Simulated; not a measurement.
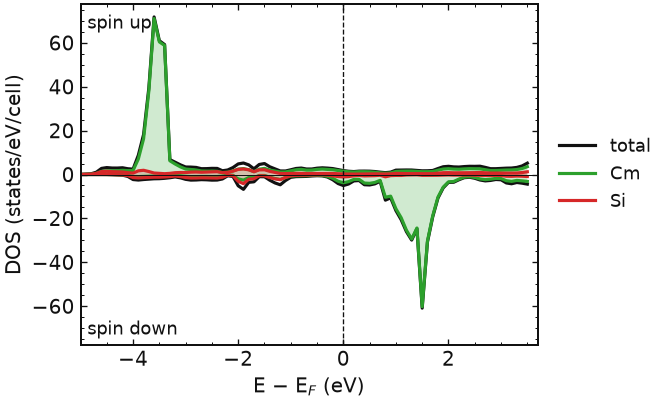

Density of states. Energies are counted from the Fermi level. The partial curves are projected on Löwdin-orthogonalised atomic shells. Spin-down states are drawn negative.

System: CmSi, space group Pnma (No. 62), 8 atoms in the cell, FeB type.

Space group Pnma (No. 62). a = 8.030 Å, b = 3.916 Å, c = 5.792 Å, α = 90.00°, β = 90.00°, γ = 90.00°
| atom | site | symmetry | x | y | z |
| --- | --- | --- | --- | --- | --- |
| Cm | 4c | .m. | 0.8209 | 0.2500 | 0.1157 |
| Si | 4c | .m. | 0.9649 | 0.2500 | 0.6227 |

Level of theory: DFT PBE+U, scalar-relativistic, plane waves, PAW, Ueff = 1 eV on Cm f, spin-polarised, 4×6×4 k mesh, 420 eV cutoff, Gaussian smearing of 0.05 eV.

Metal or insulator, and how many states lie at the Fermi level?

It is a metal. The density of states at the Fermi level is about 5.7 per eV and cell (mean within 0.25 eV), or 0.71 per atom.

Is the cell magnetic? Give the net moment.

The two spin channels differ: the cell has a net moment of 29.5 μB, with spin up in the majority.

What carries the states at the Fermi level?

By projected weight, the states within 0.3 eV of the Fermi level are Cm (80 %) and Si (20 %).

The run may have settled in a state above the lowest, so this need not be the ground state. Spin-orbit coupling is left out, which matters for Cm.

Time and hardware: the PBE+U single point behind this (8 atoms in its input) took 20 s (wall time) on 4 threads of Arm Neoverse V2, with a peak memory of 1.2 GiB. The command was `dft run input.yaml --threads 4 --pin off --max-ram 8192MiB --backend cpu --events-out ev --progress --plain --runs-dir out`. The host was shared, so the time is rough. The program was a development build.
